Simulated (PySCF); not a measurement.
**C2H6O4SSi (SMILES O=S(=O)(O)[C@H]1OC[SiH2]1): density, localisation and related maps**

The calculation's input:

```
{"job": {"kind": "uv", "xc": "CAM-B3LYP", "basis": "def2-SVPD", "nstates": 8, "ntriplets": 3}, "charge": 0, "multiplicity": 1}
O      2.366095     0.739874    -1.264828
S      1.533239     0.411588    -0.155025
O      0.929284     1.487275     0.585262
O      2.403597    -0.476996     0.858135
C      0.185149    -0.684444    -0.605276
O     -0.337696    -1.096756     0.640275
C     -1.454472    -0.199044     0.827237
Si    -1.281335     0.496948    -0.962029
H      1.887238    -0.653746     1.648522
H      0.568933    -1.506752    -1.199514
H     -2.338346    -0.780341     1.098572
H     -1.233249     0.508803     1.628371
H     -1.043243     1.905475    -1.203649
H     -2.185870    -0.152356    -1.918219
```

Run with:

```sh
OMP_NUM_THREADS=1 python probes_run.py task.json out
```

Geometry: GFN2-xTB.

Method: CAM-B3LYP/def2-SVPD, SCF density, gas phase in PySCF 2.14.0.

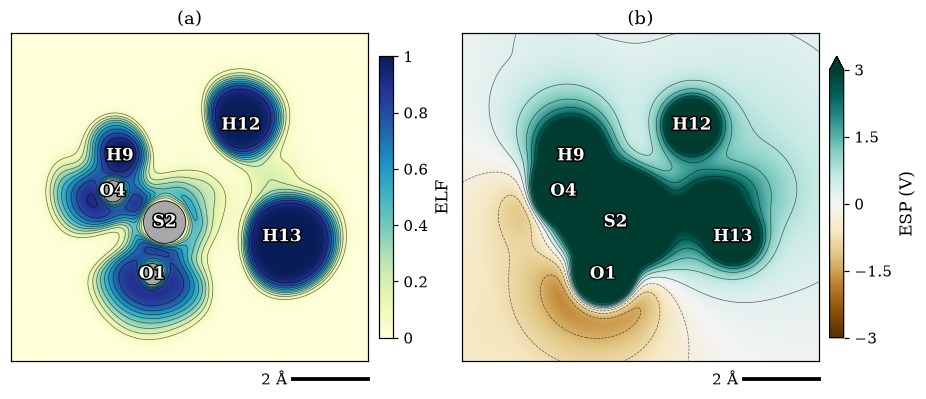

Figure 1. (a) electron localisation function; (b) molecular electrostatic potential on the plane of atoms S2, O4 and H9. Grey discs cover the atomic cores in the ELF map.

**What does the map show?**

The plane passes through O, S and H nuclei. S–O (1.43 Å): the ELF peaks at about 0.85 between the atoms (a short, strongly polar bond). O–H (0.96 Å): the ELF climbs to about 1 towards the hydrogen, as it does in any bond to H (a covalent bond by its length). S–O (1.60 Å): the ELF peaks at about 0.85 between the atoms (a polar covalent bond). The ELF also peaks beside O1 and O4, away from the bonds: lone-pair regions. In this plane, outside the dense part of the molecule, the potential is most negative (−1.7 V) near O1.

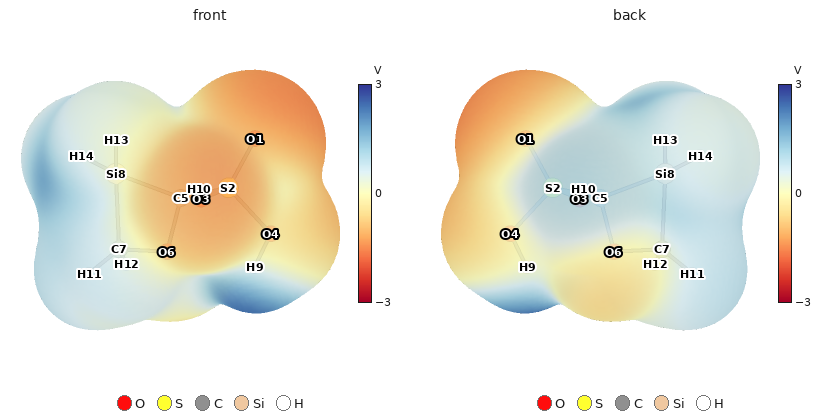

Figure 2. The molecular electrostatic potential painted on the density surface at 0.001 e/bohr³, seen from the front and from behind; the colour scale runs from red (negative) to blue (positive).

**Which sites attract a positive test charge, and which a negative one?**

A positive charge is drawn to the negative regions and a negative charge to the positive ones. The most negative region (about −1.5 V) lies over O1, the most positive (about +2.3 V) over H9. O1 is a likely acceptor of a hydrogen bond.

**How polar is the molecule by this calculation?**

Its dipole moment is 4.51 D.

The TDDFT CAM-B3LYP/def2-SVPD run behind this (14 atoms in its input) took 2.1 min on one thread of Arm Neoverse N1, with a peak memory of 1 GiB. The host was shared with other jobs, which can slow a run.
